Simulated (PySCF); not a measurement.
CH₄F₂OSi: polarizability calculation

CH₄F₂OSi, computed with HF/6-31G*, RHF (PySCF 2.14.0).

The geometry comes from this level: PBE0-D4/def2-TZVP.

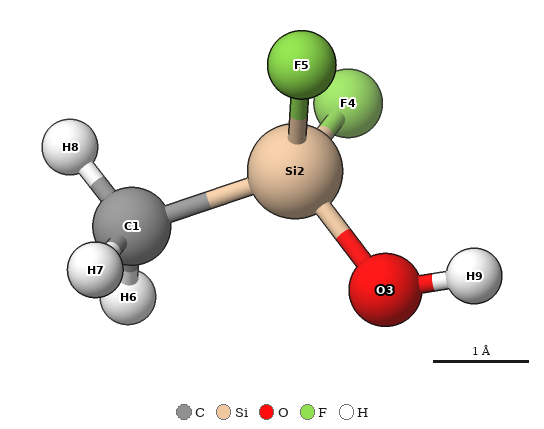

Figure 1. The input geometry (ball-and-stick view, seen at a tilt; atoms are numbered from 1 in the order of the input). Bond lengths as drawn: C–H 1.09 Å, C–Si 1.83 Å, F–Si 1.59 Å, H–O 0.96 Å and O–Si 1.62 Å.

The input (job.py)
```python
import numpy
from pyscf import gto
from pyscf.prop.polarizability import rhf

mol = gto.M(
    atom='''
C       -1.189400       0.338900      -0.162200
Si       0.580100      -0.130700      -0.192500
O        1.083400      -0.479900       1.308000
F        0.827400      -1.374000      -1.151900
F        1.471900       1.032700      -0.807900
H       -1.795500      -0.480100       0.229600
H       -1.342100       1.213300       0.473300
H       -1.540100       0.577500      -1.168100
H        1.992700      -0.743900       1.454700
''',
    max_memory=40,
    basis='6-31g*',
    verbose=3,
)

mf = mol.RHF()
mf.max_cycle = 60
mf.conv_tol = 1e-08
mf.direct_scf_tol = 1e-08
mf.kernel()

e_final = mf.e_tot
print('Final energy', e_final)
pol = rhf.Polarizability(mf)
alpha = pol.polarizability()
print('isotropic polarizability %.4f bohr^3' % (numpy.trace(alpha) / 3))
alpha_w = pol.polarizability_with_freq(freq=0.0774)
beta = pol.hyper_polarizability()
```

Launched with:
```bash
OMP_NUM_THREADS=1 python job.py
```

Log
```
converged SCF energy = -603.053438806259
Final energy -603.0534388062588
isotropic polarizability 27.6178 bohr^3
```

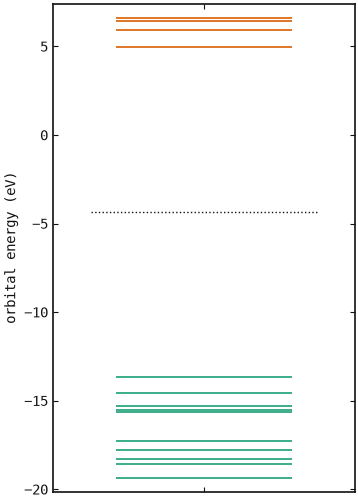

Figure 2. Orbital energies near the frontier; the dotted line parts filled from empty levels, and levels within 0.02 eV of each other stand side by side. Highest filled −13.65 eV, lowest empty 4.96 eV, 18.61 eV apart.

Key numbers

- outcome: converged
- total energy: −603.053439 hartree
- basis functions: 82
- HOMO: −13.65 eV
- LUMO: 4.96 eV
- dipole moment: 0.99 D
- hardware: 1 thread of Arm Neoverse V1, 24 GiB of memory available, shared host
- wall time: 2.6 min
- peak memory: 0.12 GiB
